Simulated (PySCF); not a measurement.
# NMR shielding calculation, with input and output: BHO

The run: NMR shielding calculation of BHO. Method and program: GIAO WP04/pcSseg-2 NMR shielding, non-relativistic, IEF-PCM chloroform (PySCF 2.14.0).

The geometry comes from this level: PBE0-D3(BJ)/def2-TZVP. Figures and captions count atoms from 1; the log counts them from 0 in places.

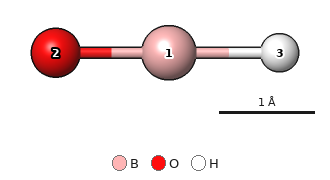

**Figure 1.** The input geometry (ball-and-stick view, seen on its broad side; atoms are numbered from 1 in the order of the input). Bond lengths as drawn: B–H 1.17 Å and B–O 1.20 Å.

Input
```
{"job": {"kind": "nmr", "xc": "WP04", "basis": "pcSseg-2", "pop": false, "solvent": "chloroform"}, "charge": 0, "multiplicity": 1}
B      0.011623     0.067921    -0.089031
O      1.201455    -0.065447    -0.126995
H     -1.153218     0.198437    -0.051894
```

The first line tells a small driver script what to run in PySCF; the rest is the geometry in Å.

Run as:
```bash
OMP_NUM_THREADS=1 python <driver script> task.json out
```

Output
```
coarse grid: 2792 points
cycle   1  E = -102.6781999815  dE =  2.074e-01  |g| = 1.133e+00  |ddm| = 1.211e+00
cycle   2  E = -101.1798608783  dE =  1.498e+00  |g| = 2.696e+00  |ddm| = 1.593e+00
cycle   3  E = -102.8963600235  dE = -1.716e+00  |g| = 2.159e-01  |ddm| = 1.362e+00
cycle   4  E = -102.9080082516  dE = -1.165e-02  |g| = 4.600e-02  |ddm| = 1.359e-01
cycle   5  E = -102.9085034233  dE = -4.952e-04  |g| = 5.547e-03  |ddm| = 3.200e-02
cycle   6  E = -102.9085087550  dE = -5.332e-06  |g| = 9.542e-04  |ddm| = 3.122e-03
final grid: 27792 points
cycle   7  E = -102.9105347062  dE = -4.875e-05  |g| = 8.430e-03  |ddm| = 2.329e-02
cycle   8  E = -102.9104775804  dE =  5.713e-05  |g| = 1.961e-02  |ddm| = 9.379e-03
cycle   9  E = -102.9105476384  dE = -7.006e-05  |g| = 4.925e-04  |ddm| = 6.866e-03
cycle  10  E = -102.9105476913  dE = -5.285e-08  |g| = 1.491e-04  |ddm| = 3.987e-04
cycle  11  E = -102.9105476964  dE = -5.161e-09  |g| = 3.440e-05  |ddm| = 1.068e-04
cycle  12  E = -102.9105476967  dE = -2.343e-10  |g| = 1.810e-06  |ddm| = 1.599e-05
```

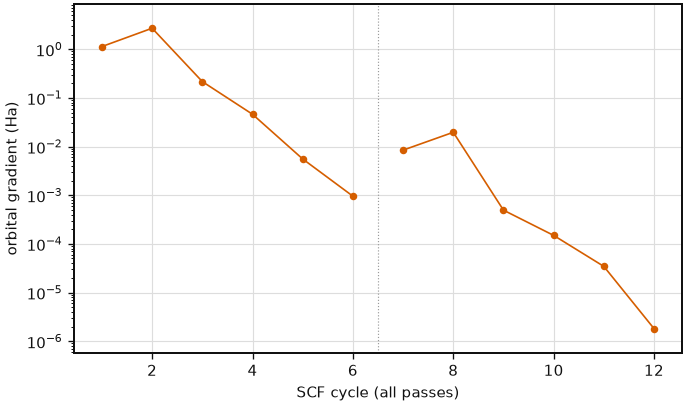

**Figure 2.** Convergence of the self-consistent field: orbital gradient against the SCF cycle. The dotted line marks the change from a coarse to the final integration grid. The first 6 cycles use a coarse grid, the final grid takes over at cycle 7, and the field converges after 12 cycles in all.

```
converged SCF energy = -102.9105476967

GIAO shielding tensors (ppm)
atom      isotropic    diamagn.    paramagn.     s11        s22        s33       span
  0 B       80.391     205.027    -124.636     12.947     12.947    215.280    202.333
  1 O       72.453     392.787    -320.334    -98.007    -98.001    413.367    511.373
  2 H       29.377      28.831       0.545     26.526     26.526     35.078      8.552
```

Summary

| quantity | value |
| --- | --- |
| outcome | converged |
| total energy | −102.910548 hartree |
| HOMO | −11.51 eV |
| LUMO | −1.81 eV |
| dipole moment | 3.30 D |
| isotropic shielding, B | 80.4 ppm |
| isotropic shielding, O | 72.5 ppm |
| isotropic shielding, H | 29.4 ppm |
| hardware | 1 CPU thread, shared host |
| wall time | 0.95 s |
| peak memory | 0.33 GiB |

Hardware used: one thread of Arm Neoverse V2. The machine was shared with other jobs.
